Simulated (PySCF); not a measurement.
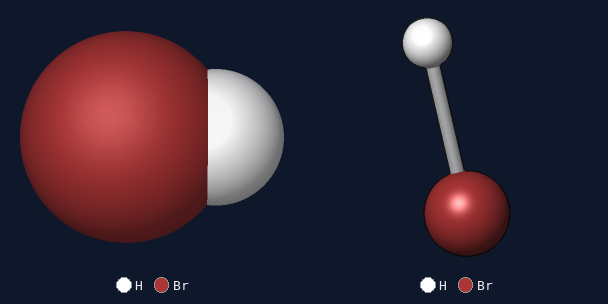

Two views of one molecule.

The geometry was computed by an optimisation with PBE0-D4/def2-TZVP. No frequency run is at hand to confirm it as a minimum.

What does the picture show?

Formula HBr. The point group is C∞v.

Cost: the PBE0-D4/def2-TZVP relaxation behind this (2 atoms in its input) took 2.1 s of wall time on 4 threads of Intel Xeon 6975P-C. The host was shared, so the time is rough.
